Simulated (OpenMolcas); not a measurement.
# SiHCl2 (SMILES Cl[SiH]Cl), step by step

We compute a single-point energy (UHF/STO-3G), then the energy (CASSCF(3,3)/STO-3G), then a single-point energy (CASPT2(3,3)/STO-3G), then a single-point energy (SC-NEVPT2(3,3)/STO-3G), then a single-point energy (MRCI(3,3)/STO-3G) of SiHCl2. 

The results are computed with OpenMolcas 26.06.

3 further runs of the same task are left out: 1 for a known fault of the program, 2 that didn't finish.

### 1 The system as given

The species is SiHCl2 (4 atoms), meant as a doublet with charge 0. As SMILES, `Cl[SiH]Cl`. The Si2–Cl3 distance was set to 5.117 Å, away from the relaxed value. At this shape a bond of the SMILES string is far longer than usual.

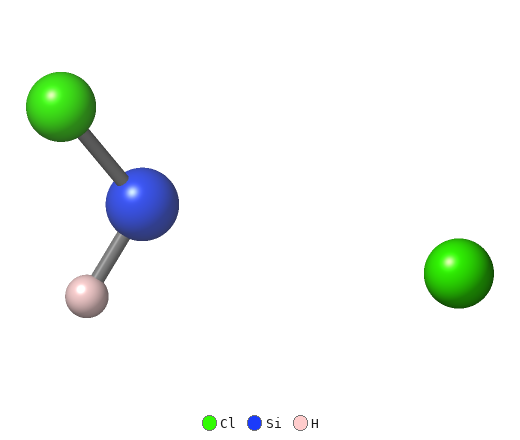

The structure, seen from a chosen angle (chlorine green, silicon blue, hydrogen pink).

### 2 A single-point energy at UHF/STO-3G (run 1)

step1.input

```
>>> EXPORT MOLCAS_PRINT=2

&GATEWAY
 BASLIB = $CurrDir
 COORD
 4
 angstrom
 Cl      -1.741550      -0.021550       3.951950
 Si       0.092650      -0.613550       3.262550
 Cl       0.250900      -0.281300      -1.841700
 H        1.113250       0.318350       3.814950
 BASIS = STO-3G
 GROUP = NoSym

&SEWARD

&SCF
 UHF
 SPIN = 2
 SCRAMBLE = 0.25
 PRORBITALS = 1 1
```

The basis set STO-3G is read from a file made from the Basis Set Exchange's data (not shown).

Command:

```sh
export MOLCAS_MEM=1860
pymolcas step1.input > step1.log
```

Log (excerpt; [...] marks lines left out):

```text
--- Start Module: gateway ---
[...]
--- Stop Module: gateway /rc=_RC_ALL_IS_WELL_ ---
--- Start Module: seward ---
[...]
      Basis functions           28
--- Stop Module: seward /rc=_RC_ALL_IS_WELL_ ---
--- Start Module: scf ---
[...]
       Convergence after  60 Iterations
[...]
::    Total SCF energy                              -1195.2902107474
[...]
      Total spin, S                                     0.5837736351
[...]
      Total electronic charge=   49.000000
      Total            charge=   -0.000000
[...]
      Dipole Moment (debye):
      Origin of the operator (angstrom)=   -0.4894   -0.2773    1.7075
                   X=  2.5599E+00               Y= -4.6278E-01               Z= -6.9781E-01           Total=  2.6933E+00
      Quadrupole Moment (debye*angstrom):
[...]
--- Stop Module: scf /rc=_RC_ALL_IS_WELL_ ---
[...]
```

Run time: 2.9 s. Hardware: 1 thread of Arm Neoverse V1, shared host; peak memory 0.37 GiB.

### 3 A single-point energy at CASSCF(3,3)/STO-3G (run 2)

step2.input

```
&GATEWAY
 BASLIB=$CurrDir
 COORD
 4
 angstrom
 Cl      -1.741550      -0.021550       3.951950
 Si       0.092650      -0.613550       3.262550
 Cl       0.250900      -0.281300      -1.841700
 H        1.113250       0.318350       3.814950
 BASIS=STO-3G
 GROUP=NoSym

&SEWARD

&RASSCF
 FILEORB=$CurrDir/step1.UnaOrb
 SPIN=2
 NACTEL=3 0 0
 INACTIVE=23
 RAS2=3
 ORBLISTING=Nothing
```

The basis set STO-3G is read from a file made from the Basis Set Exchange's data (not shown).

Command:

```sh
export MOLCAS_MEM=1860
pymolcas step2.input > step2.log
```

Log (excerpt; [...] marks lines left out):

```text
--- Start Module: gateway ---
[...]
--- Stop Module: gateway /rc=_RC_ALL_IS_WELL_ ---
--- Start Module: seward ---
[...]
      Basis functions           28
--- Stop Module: seward /rc=_RC_ALL_IS_WELL_ ---
--- Start Module: rasscf ---
[...]
      Number of active orbitals                  3
[...]
      Spin quantum number                      0.5
[...]
      Active orbitals                            3
[...]
      Number of CSFs                             8
[...]
      Number of root(s) required                 1
[...]
      Convergence after 12 iterations
[...]
      printout of CI-coefficients larger than  0.05 for root  1
      energy=   -1195.302711
      conf/sym  111     Coeff  Weight
             1  2u0   0.98725 0.97467
             8  0u2   0.15917 0.02533
      Natural orbitals and occupation numbers for root  1
      sym 1:   1.949331   1.000000   0.050670
      ************************************************************************************************************************
      *                                                    Final results                                                     *
[...]
::    RASSCF root number  1 Total energy:  -1195.30271086
[...]
      Total electronic charge=   49.000000
      Total            charge=   -0.000000
[...]
      Dipole Moment (debye):
      Origin of the operator (angstrom)=   -0.4894   -0.2773    1.7075
                   X=  2.5915E+00               Y= -4.6751E-01               Z= -7.0558E-01           Total=  2.7262E+00
      Quadrupole Moment (debye*angstrom):
[...]
--- Stop Module: rasscf /rc=_RC_ALL_IS_WELL_ ---
[...]
```

Run time: 1.9 s. Hardware: 1 thread of Arm Neoverse V1, shared host; peak memory 0.37 GiB.

### 4 A single-point energy at CASPT2(3,3)/STO-3G (run 3)

step3.inp

```
&GATEWAY
 BasLib=$CurrDir
 Coord
 4
 angstrom
 Cl      -1.741550      -0.021550       3.951950
 Si       0.092650      -0.613550       3.262550
 Cl       0.250900      -0.281300      -1.841700
 H        1.113250       0.318350       3.814950
 Basis=STO-3G
 Group=NoSym

&SEWARD

&RASSCF
 FileOrb=$CurrDir/step2.RasOrb
 Spin=2
 Nactel=3 0 0
 Inactive=23
 Ras2=3
 OrbListing=Nothing

&CASPT2
 Imaginary=0.1
 Frozen=15
```

The basis set STO-3G is read from a file made from the Basis Set Exchange's data (not shown).

Command:

```sh
export MOLCAS_MEM=1860
pymolcas step3.inp > step3.log
```

Log (excerpt; [...] marks lines left out):

```text
--- Start Module: gateway ---
[...]
--- Stop Module: gateway /rc=_RC_ALL_IS_WELL_ ---
[...]
      Basis functions           28
[...]
--- Start Module: rasscf ---
[...]
      Number of active orbitals                  3
[...]
      Spin quantum number                      0.5
[...]
      Active orbitals                            3
[...]
      Number of CSFs                             8
[...]
      Number of root(s) required                 1
[...]
      Convergence after  4 iterations
[...]
      printout of CI-coefficients larger than  0.05 for root  1
      energy=   -1195.302711
      conf/sym  111     Coeff  Weight
             1  2u0   0.98725 0.97467
             8  0u2   0.15917 0.02533
      Natural orbitals and occupation numbers for root  1
      sym 1:   1.949332   1.000000   0.050668
      ************************************************************************************************************************
      *                                                    Final results                                                     *
[...]
::    RASSCF root number  1 Total energy:  -1195.30271086
[...]
      Total electronic charge=   49.000000
      Total            charge=   -0.000000
[...]
      Dipole Moment (debye):
      Origin of the operator (angstrom)=   -0.4894   -0.2773    1.7075
                   X=  2.5915E+00               Y= -4.6748E-01               Z= -7.0556E-01           Total=  2.7262E+00
      Quadrupole Moment (debye*angstrom):
[...]
--- Stop Module: rasscf /rc=_RC_ALL_IS_WELL_ ---
--- Start Module: caspt2 ---
[...]
 ###    WARNING: User changed nr of frozen orbitals.                         ###
 ###############################################################################
[...]
      E2 (Variational):          -0.0264892197
      Total energy:           -1195.3292000825
[...]
      Reference weight:           0.98458
[...]
::    CASPT2 Root  1     Total energy:  -1195.32920008
[...]
--- Stop Module: caspt2 /rc=_RC_ALL_IS_WELL_ ---
[...]
```

Wall time 1.8 s (1 thread of Arm Neoverse V1, shared host); peak memory 0.37 GiB.

### 5 The energy at SC-NEVPT2(3,3)/STO-3G (run 4)

step4.input

```
>>> EXPORT MOLCAS_PRINT=2
&GATEWAY
BASLIB = $CurrDir
COORD
4
angstrom
Cl      -1.741550      -0.021550       3.951950
Si       0.092650      -0.613550       3.262550
Cl       0.250900      -0.281300      -1.841700
H        1.113250       0.318350       3.814950
BASIS = STO-3G
GROUP = NoSym
&SEWARD
&RASSCF
FILEORB = $CurrDir/step2.RasOrb
SPIN = 2
NACTEL = 3 0 0
INACTIVE = 23
RAS2 = 3
ORBLISTING = Nothing
&CASPT2
SC-NEVPT2
FROZEN = 15
```

The basis set STO-3G is read from a file made from the Basis Set Exchange's data (not shown).

Command:

```sh
export MOLCAS_MEM=1860
pymolcas step4.input > step4.log
```

Log (excerpt; [...] marks lines left out):

```text
--- Start Module: gateway ---
[...]
--- Stop Module: gateway /rc=_RC_ALL_IS_WELL_ ---
[...]
      Basis functions           28
[...]
--- Start Module: rasscf ---
[...]
      Number of active orbitals                  3
[...]
      Spin quantum number                      0.5
[...]
      Active orbitals                            3
[...]
      Number of CSFs                             8
[...]
      Number of root(s) required                 1
[...]
      Convergence after  4 iterations
[...]
      printout of CI-coefficients larger than  0.05 for root  1
      energy=   -1195.302711
      conf/sym  111     Coeff  Weight
             1  2u0   0.98725 0.97467
             8  0u2   0.15917 0.02533
      Natural orbitals and occupation numbers for root  1
      sym 1:   1.949332   1.000000   0.050668
      ************************************************************************************************************************
      *                                                    Final results                                                     *
[...]
::    RASSCF root number  1 Total energy:  -1195.30271086
[...]
      Total electronic charge=   49.000000
      Total            charge=   -0.000000
[...]
      Dipole Moment (debye):
      Origin of the operator (angstrom)=   -0.4894   -0.2773    1.7075
                   X=  2.5915E+00               Y= -4.6748E-01               Z= -7.0556E-01           Total=  2.7262E+00
      Quadrupole Moment (debye*angstrom):
[...]
--- Stop Module: rasscf /rc=_RC_ALL_IS_WELL_ ---
--- Start Module: caspt2 ---
[...]
 ###    WARNING: User changed nr of frozen orbitals.                         ###
 ###############################################################################
[...]
      E2 (Variational):          -0.0246995456
[...]
      E2 (Variational):          -0.0246975629
      Total energy:           -1195.3274084258
[...]
      Reference weight:           0.98659
[...]
::    SC-NEVPT2 Root  1     Total energy:  -1195.32740843
[...]
--- Stop Module: caspt2 /rc=_RC_ALL_IS_WELL_ ---
[...]
```

Wall time 1.8 s (1 thread of Arm Neoverse V1, shared host); peak memory 0.37 GiB.

### 6 A single-point energy at MRCI(3,3)/STO-3G (run 5)

step5.input

```
* Cl2HSi MRCI

&GATEWAY
 BASLIB=$CurrDir
 COORD
 4
 angstrom
 Cl      -1.741550      -0.021550       3.951950
 Si       0.092650      -0.613550       3.262550
 Cl       0.250900      -0.281300      -1.841700
 H        1.113250       0.318350       3.814950
 BASIS=STO-3G
 GROUP=NoSym

&SEWARD

&RASSCF
 FILEORB=$CurrDir/step2.RasOrb
 SPIN=2
 NACTEL=3 0 0
 INACTIVE=23
 RAS2=3
 ORBLISTING=Nothing

&MOTRA
 LUMORB
 FROZEN=15

&GUGA
 ELECTRONS=19
 SPIN=2
 INACTIVE=8
 ACTIVE=3
 CIALL=1

&MRCI
 SDCI
```

The basis set STO-3G is read from a file made from the Basis Set Exchange's data (not shown).

Command:

```sh
export MOLCAS_MEM=1860
pymolcas step5.input > step5.log
```

Log (excerpt; [...] marks lines left out):

```text
--- Start Module: gateway ---
[...]
--- Stop Module: gateway /rc=_RC_ALL_IS_WELL_ ---
[...]
      Basis functions           28
[...]
      Number of active orbitals                  3
[...]
      Spin quantum number                      0.5
[...]
      Active orbitals                            3
[...]
      Number of CSFs                             8
[...]
      Number of root(s) required                 1
[...]
      Convergence after  4 iterations
[...]
      printout of CI-coefficients larger than  0.05 for root  1
      energy=   -1195.302711
      conf/sym  111     Coeff  Weight
             1  2u0   0.98725 0.97467
             8  0u2   0.15917 0.02533
      Natural orbitals and occupation numbers for root  1
      sym 1:   1.949332   1.000000   0.050668
      ************************************************************************************************************************
      *                                                    Final results                                                     *
[...]
::    RASSCF root number  1 Total energy:  -1195.30271086
[...]
      Dipole Moment (debye):
      Origin of the operator (angstrom)=   -0.4894   -0.2773    1.7075
                   X=  2.5915E+00               Y= -4.6748E-01               Z= -7.0556E-01           Total=  2.7262E+00
      Quadrupole Moment (debye*angstrom):
[...]
      *** WARNING: Default frozen orbitals is overwritten by user input.
      *** Default values:  12
[...]
--- Start Module: guga ---
[...]
--- Stop Module: guga /rc=_RC_ALL_IS_WELL_ ---
--- Start Module: mrci ---
[...]
       (But an ACPF correction will be computed)
       USE THE DEFAULT ACPF G-VALUE GFAC=  0.10526315789473684
[...]
                      CI ENERGY: -1195.33965988
[...]
                ACPF CORRECTION:    -0.00112992
[...]
      Total electronic charge=   49.000000
      Total            charge=    0.000000
[...]
     ACPF CORRECTION:     -0.00112992
[...]
  CI State   1     Total energy:  -1195.33965988     QDav:     -0.00126741     QACPF:     -0.00112992
[...]
--- Stop Module: mrci /rc=_RC_ALL_IS_WELL_ ---
[...]
```

Run time: 2.5 s. Hardware: 1 thread of Arm Neoverse V1, shared host; peak memory 0.37 GiB.

### 7 Results

| quantity | value |
| --- | --- |
| run 1, UHF/STO-3G: total energy | -1195.29021 Eh |
| run 1, UHF/STO-3G: dipole moment | 2.69 D |
| run 1, UHF/STO-3G: HOMO energy (highest over α and β) | -6.94 eV |
| run 1, UHF/STO-3G: LUMO energy (lowest over α and β) | 1.54 eV |
| run 1, UHF/STO-3G: ⟨S²⟩ | 0.925 |
| run 2, CASSCF(3,3)/STO-3G: total energy | -1195.30271 Eh |
| run 2, CASSCF(3,3)/STO-3G: dipole moment (CASSCF density) | 2.73 D |
| run 3, CASPT2(3,3)/STO-3G: total energy | -1195.32920 Eh |
| run 3, CASPT2(3,3)/STO-3G: dipole moment (CASSCF density) | 2.73 D |
| run 4, SC-NEVPT2(3,3)/STO-3G: total energy | -1195.32741 Eh |
| run 4, SC-NEVPT2(3,3)/STO-3G: dipole moment (CASSCF density) | 2.73 D |
| run 5, MRCI(3,3)/STO-3G: total energy | -1195.33966 Eh |
| run 5, MRCI(3,3)/STO-3G: dipole moment (CASSCF density) | 2.73 D |

⟨S²⟩ (run 1, UHF/STO-3G) is 0.92 where a pure doublet has 0.75: the reference is spin-contaminated. Mulliken charges (run 1, UHF/STO-3G) run from -0.43 on Cl1 to +0.62 on Si2; they depend strongly on the basis. Mulliken charges (run 3, CASPT2(3,3)/STO-3G) of the CASSCF density run from -0.43 on Cl1 to +0.63 on Si2; they depend strongly on the basis. Mulliken charges (run 5, MRCI(3,3)/STO-3G) of the CASSCF density run from -0.43 on Cl1 to +0.63 on Si2.
